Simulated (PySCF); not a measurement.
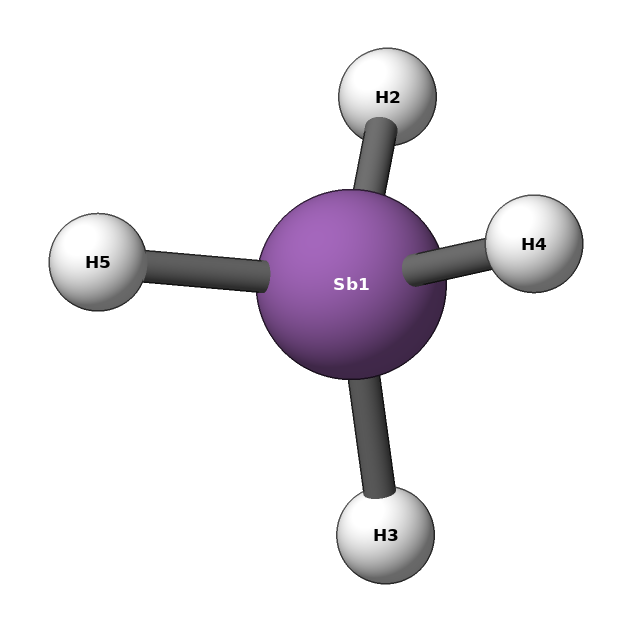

The questions are on atomic polar tensor charges. The species has charge +1 and is a spin singlet. The geometry was computed by an optimisation with PBE0/def2-TZVP with core potentials. Method: RKS-based PBE0, Sb def2-TZVP with ECP28, H def2-TZVP; scalar-relativistic core potentials; density fitting (PySCF 2.14.0).

Give the atomic polar tensor charges atom by atom.

| atom | value (e) |
| --- | --- |
| Sb1 | 1.19 |
| H2 | −0.05 |
| H3 | −0.05 |
| H4 | −0.05 |
| H5 | −0.05 |

Cost: the PySCF run behind this (5 atoms in its input) needed 16 s of wall time on 2 threads of Arm Neoverse N1. The host was shared, so the time is rough.
